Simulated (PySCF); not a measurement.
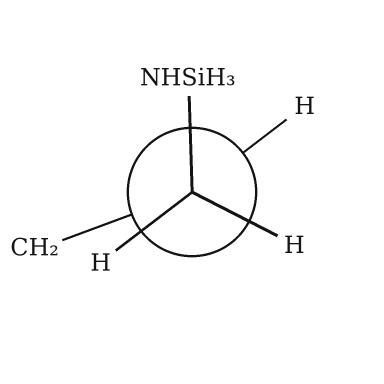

A Newman projection along the C–C bond, carbon in front; angles are drawn as computed, but eclipsed bonds slightly apart. The computed structure is the end point of a PBE0-D3(BJ)/def2-SVP optimisation. No frequency run is at hand to confirm it as a minimum.

Q: Which molecule is it?

A: C3H9NSi, C=CCN[SiH3]

Q: What is the torsion angle from the front NHSiH3 to the back CH2? The sign is positive where the front bond must turn clockwise to cover the back bond.

A: −125°, anticlinal.

Timing: the PBE0-D3(BJ)/def2-SVP geometry optimisation behind this (14 atoms in its input) took 34 s of wall time on one thread of Arm Neoverse V2, with a peak memory of 0.51 GiB. The host was shared, so the time is rough.
